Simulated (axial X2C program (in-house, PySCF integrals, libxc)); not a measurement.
**Relativistic diatomic calculation for RaGe**

RaGe. The reference is closed-shell RaGe; the roots are vertical excitation energies. The distance is the PBE0 minimum at charge 0. Computed at this level: EOM-EE-CCSD, two-component X2C with atomic mean-field Coulomb and Gaunt terms, Ra dyall-acv3z, Ge dyall-acv3z (cores contracted) (axial X2C program (in-house, PySCF integrals, libxc)).

### Key numbers

| quantity | value |
| --- | --- |
| outcome | converged |
| HF energy of the reference RaGe | −27088.98065 hartree |
| MP2 energy of the reference RaGe | −27089.26444 hartree |
| CCSD energy of the reference RaGe (with the MP2 share of the virtual spinors left out of the coupled-cluster step) | −27089.29584 hartree |
| CCSD(T) energy of the reference RaGe | −27089.31188 hartree |
| T1 diagnostic (spinor form; for a closed shell √2 times the usual value) | 0.024 |
| hardware | 1 thread of Arm Neoverse N1, 16 GiB of memory available, shared host |
| wall time | 1.8 min |
| peak memory | 0.98 GiB |

### The input
```
{"zs": [88, 32], "q": 0, "bas": ["dyall-acv3z", "dyall-acv3z"], "r0": 3.22, "eom": "ee", "thr": -1.0, "nmax": 88}
```

The line is the task of a batch: nuclear charges, charge, bases, a first guess of the distance and further settings. This report covers the levels named above. The log is that of the reference distance 3.183 Å.

Launched within a batch (the task file carries these settings):
```bash
python <driver script> task.json out
```

### The program's output
```
two-component X2C + atomic mean field  HF
basis functions 319  fitting functions 1694  grid points 5808
iter        total energy     max residual
   1     -27087.760241972     6.19e+00
   2     -27088.830955816     4.97e-01
   3     -27088.966460770     3.03e-01
   4     -27088.979442667     2.54e-02
   5     -27088.980221279     2.09e-02
   6     -27088.980521163     4.71e-03
   7     -27088.980582988     2.35e-03
   8     -27088.980627029     2.38e-03
   9     -27088.980642199     1.17e-03
  10     -27088.980648252     6.76e-04
  11     -27088.980649917     2.16e-04
  12     -27088.980650678     3.28e-04
  13     -27088.980651231     2.44e-04
  14     -27088.980651808     1.17e-04
  15     -27088.980652368     1.51e-04
  16     -27088.980652728     1.42e-04
  17     -27088.980652844     6.22e-05
  18     -27088.980652863     1.63e-05
  19     -27088.980652867     8.83e-06
  20     -27088.980652868     6.08e-06
  21     -27088.980652869     1.75e-06
converged
one-electron -37838.93733563  Coulomb 10828.21467996  exact exchange -519.67873412  xc functional 0.00000000  nuclear repulsion 468.16306188  atomic mean-field constant -26.74232496
correlated 14  virtual 402  natural virtual 88  E(MP2) -0.283782387  MP2 remainder -0.057581813
iter   CCSD correlation   residual
   1     -0.241099617   1.81e-01
   2     -0.250150878   1.09e-01
   3     -0.254431520   7.30e-02
   4     -0.255450760   4.82e-02
   5     -0.256819050   3.11e-02
   6     -0.257409887   1.62e-02
   7     -0.257537884   6.19e-03
   8     -0.257618212   2.89e-03
   9     -0.257594618   1.55e-03
  10     -0.257608674   8.49e-04
  11     -0.257605424   4.52e-04
  12     -0.257608061   2.48e-04
  13     -0.257608137   1.39e-04
  14     -0.257607490   8.10e-05
  15     -0.257606712   5.41e-05
  16     -0.257605913   3.77e-05
  17     -0.257605080   2.60e-05
  18     -0.257604623   1.59e-05
  19     -0.257604328   8.94e-06
  20     -0.257604199   5.18e-06
  21     -0.257604122   3.01e-06
  22     -0.257604083   1.76e-06
  23     -0.257604060   1.05e-06
  24     -0.257604055   5.74e-07
(T) -0.01603805488630669  T1 0.0239  D1 0.0475  max T2 0.187
EOM-EE-CCSD roots
2*Omega      energy/Eh   energy/eV  one-particle weight
    0       0.01642803      0.4470      0.903
    0       0.03160274      0.8600      0.923
    0       0.03164948      0.8612      0.923
    0       0.06688087      1.8199      0.323
    0       0.07178605      1.9534      0.844
    2      -0.00862761     -0.2348      0.957
    2       0.02135217      0.5810      0.878
    2       0.03604414      0.9808      0.908
    2       0.04553011      1.2389      0.893
    4       0.02215370      0.6028      0.954
    4       0.04031495      1.0970      0.906
    4       0.05128382      1.3955      0.000
    6       0.09441151      2.5691      0.009
```

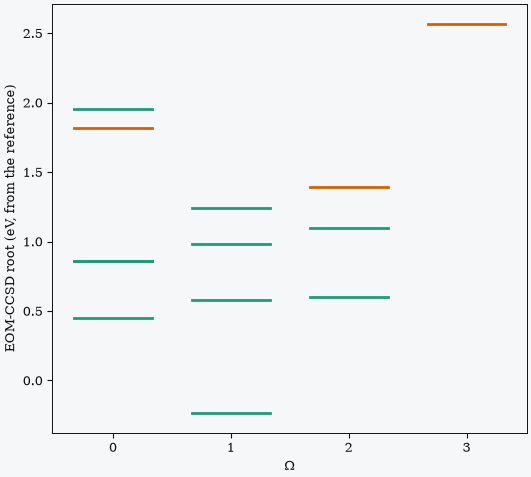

EOM-CCSD roots by Ω at 3.18 Å; roots whose one-particle weight is under 0.8 have the second colour. The lowest has Ω = 1 and lies at −0.235 eV, with one-particle weight 0.96. 3 of the 13 roots are less well described at this level.
